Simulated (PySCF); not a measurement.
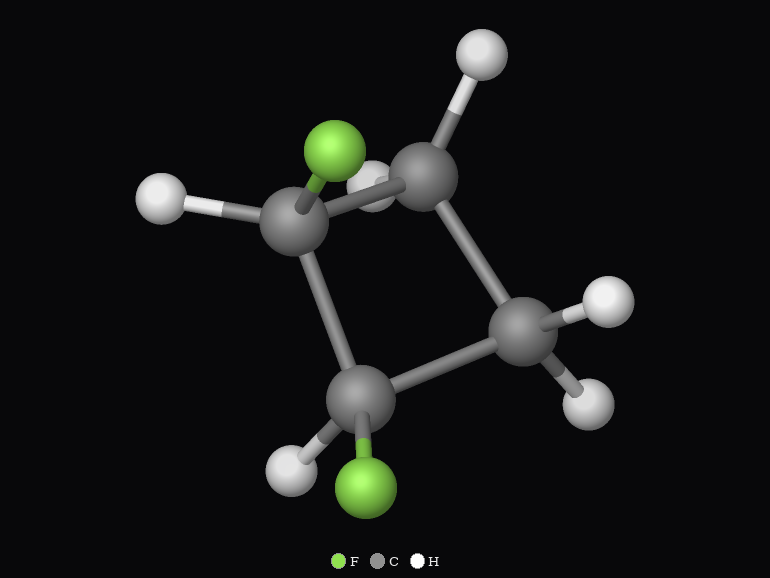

The picture shows a molecular structure as a ball-and-stick model. Every bond is drawn as one stick, whatever its order.

> Count the atoms of each element.

C₄H₆F₂, 12 atoms: 4 carbon, 6 hydrogen and 2 fluorine.

> Give a SMILES string for it.

F[C@@H]1CC[C@@H]1F

More results for the same structure follow; atom numbers are the same in all pictures, views and colours differ. Computed geometry: PBE0-D3(BJ)/def2-SVP optimisation. No frequency run is at hand to confirm it as a minimum.

**Geometry**

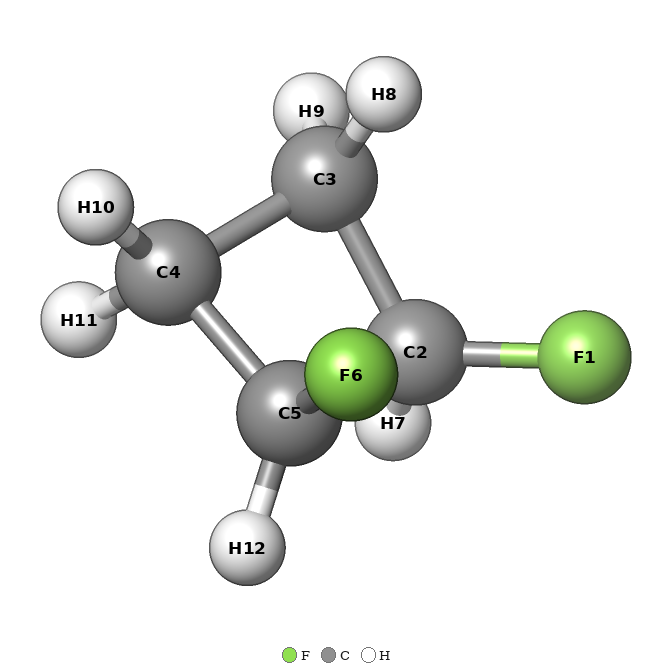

No frequency run is at hand to confirm it as a minimum.

Estimate the angles F1–C2–H7, C2–C3–H8, C2–C3–H9, C2–C5–C4, C2–C5–H12, C3–C4–H10, C3–C4–H11, C4–C5–F6, C5–C2–H7, C5–C4–H10, C5–C4–H11, F6–C5–H12.

```json
{"angle": "F1–C2–H7", "degrees": "109.0"}
{"angle": "C2–C3–H8", "degrees": "109.5"}
{"angle": "C2–C3–H9", "degrees": "118.6"}
{"angle": "C2–C5–C4", "degrees": "87.1"}
{"angle": "C2–C5–H12", "degrees": "119.3"}
{"angle": "C3–C4–H10", "degrees": "117.9"}
{"angle": "C3–C4–H11", "degrees": "113.1"}
{"angle": "C4–C5–F6", "degrees": "110.4"}
{"angle": "C5–C2–H7", "degrees": "110.0"}
{"angle": "C5–C4–H10", "degrees": "114.9"}
{"angle": "C5–C4–H11", "degrees": "112.0"}
{"angle": "F6–C5–H12", "degrees": "108.4"}
```

**Core levels**

No frequency run is at hand to confirm it as a minimum. Method: delta-SCF UKS SCAN, pcX-1 on the ionised atom, pcseg-1 elsewhere, spin-free X2C (PySCF 2.14.0).

Give the core-electron binding energies (to vacuum) of F1 1s, C2 1s, C3 1s.

```csv
atom,level,binding energy (eV)
F1,1s,692.7
C2,1s,293.2
C3,1s,291.1
```

**Spin–spin coupling**

No frequency run is at hand to confirm it as a minimum. Properties computed with B3LYP/6-31G* indirect spin-spin coupling, non-relativistic, gas phase (PySCF 2.14.0). Isotopes: 13C, 19F, 1H.

Give the spin–spin coupling constants of these pairs, with the number of bonds between them: F1/C2, F1/C3, C4/F6, F6/H12, F1/H8, F1/F6, F6/H10.

```
   pair  bonds apart  J (Hz)
 F1, C2            1  −232.4
 F1, C3            2    25.1
 C4, F6            2    22.3
F6, H12            2    54.0
 F1, H8            3    11.7
 F1, F6            3     6.2
F6, H10            3    20.0
```

Density functionals are unreliable for couplings to fluorine, so those rows may be far off.

**Electronic properties**

No frequency run is at hand to confirm it as a minimum. Properties computed with B3LYP/6-31G*, gas phase (PySCF 2.14.0).

> Estimate the dipole moment.

2.53 D.

> What is the HOMO–LUMO gap?

9.88 eV.

> What is the HOMO energy (Kohn–Sham orbital)?

−8.08 eV.

Cost: 3 timed runs behind this (inputs of 12 atoms) needed 11 to 46 s of wall time each, on one thread of Arm Neoverse V1. Among them: B3LYP/6-31G* indirect spin-spin coupling, 11 s; PBE0-D3(BJ)/def2-SVP geometry optimisation, 46 s. The times give a sense of scale, and aren't a controlled comparison. The hosts were shared, so the times are rough.
